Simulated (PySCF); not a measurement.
# HNO (nitroxyl) at TPSS/def2-TZVPPD

Aim: the energy change on altering one bond length of HNO (nitroxyl) at TPSS/def2-TZVPPD, from 2 runs. Input form: a Python script.

The calculation is run with PySCF 2.14.0.

5 further runs of the same task are left out: 5 set aside as unsound or not needed. Runs told in other sessions of the task aren't counted.

## 1. The structure to begin with

The species is HNO (3 atoms), meant as a singlet with charge 0. SMILES: `N=O`. The shape is that of a GFN2-xTB optimisation.

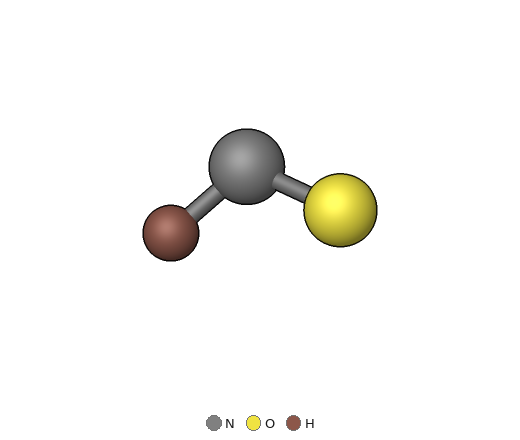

Viewed from a chosen angle; nitrogen grey, oxygen yellow, hydrogen brown.

## 2. A single-point energy at TPSS/def2-TZVPPD

The input, run.py:

```python
# nitroxyl
from pyscf import gto, dft

mol = gto.Mole()
mol.atom = 'N -0.275940 0.297220 -0.114780; O 0.768580 0.418030 0.466150; H -0.492640 -0.715240 -0.351380'
mol.spin = 0
mol.verbose = 3
mol.max_memory = 1860
mol.basis = 'def2-tzvppd'
mol.build()

mf = dft.RKS(mol)
mf.xc = 'tpss'
mf.conv_tol = 1e-10
mf.grids.level = 5
mf.kernel()
if not mf.converged:
    mf = mf.newton().run(mf.mo_coeff, mf.mo_occ)

etot = mf.e_tot
print('E(%s) = %.9f' % ('TPSS', etot))
```

Launch:

```
OMP_NUM_THREADS=1 python run.py
```

Log:

```text
converged SCF energy = -130.549959425005
E(TPSS) = -130.549959425
```

Wall time 14 s (1 thread of Arm Neoverse V1, shared host); peak memory 0.51 GiB.

## 3. The distorted shape at the same level

The input, input.py:

```python
from pyscf import gto, dft

system = gto.Mole()
system.atom = '''
N     -0.398602     1.135638    -0.082772
O      1.575255     1.363936     1.015027
H     -0.930955    -1.351608    -0.664012
'''
system.basis = 'def2-tzvppd'
system.verbose = 3
system.unit = 'bohr'
system.max_memory = 1860
system.build()

mf = dft.RKS(system, xc='tpss')
mf.grids.level = 5
mf.conv_tol = 1e-10
mf.kernel()
if not mf.converged:
    mf = mf.newton().run(mf.mo_coeff, mf.mo_occ)

energy = mf.e_tot
print('E = %.10f Eh' % energy)
```

Launch:

```
OMP_NUM_THREADS=1 python input.py
```

Log:

```text
converged SCF energy = -130.528734110579
E = -130.5287341106 Eh
```

Wall time 16 s (1 thread of Arm Neoverse V1, shared host); peak memory 0.51 GiB.

## 4. Summary of results

At TPSS/def2-TZVPPD:

| quantity | value |
| --- | --- |
| first shape: total energy | -130.54996 Eh |
| first shape: dipole moment | 1.58 D |
| first shape: HOMO energy | -5.60 eV |
| first shape: LUMO energy | -4.16 eV |
| first shape: HOMO–LUMO gap | 1.44 eV |
| distorted shape: total energy | -130.52873 Eh |
| distorted shape: dipole moment | 0.62 D |
| distorted shape: HOMO energy | -5.98 eV |
| distorted shape: LUMO energy | -4.41 eV |
| distorted shape: HOMO–LUMO gap | 1.58 eV |
| energy change with the N1–H3 bond stretched from 1.062 to 1.381 Å | 0.578 eV |

What this shows: With the N1–H3 bond stretched from 1.062 to 1.381 Å the energy rises by 0.58 eV (13.3 kcal/mol). The first shape isn't relaxed at this level, so the change isn't measured from a minimum. Mulliken charges (first shape) run from -0.21 on O2 to +0.12 on H3; in a basis this large or diffuse they mean little. Mulliken charges (distorted shape) run from -0.16 on O2 to +0.12 on N1; in a basis this large or diffuse they mean little.
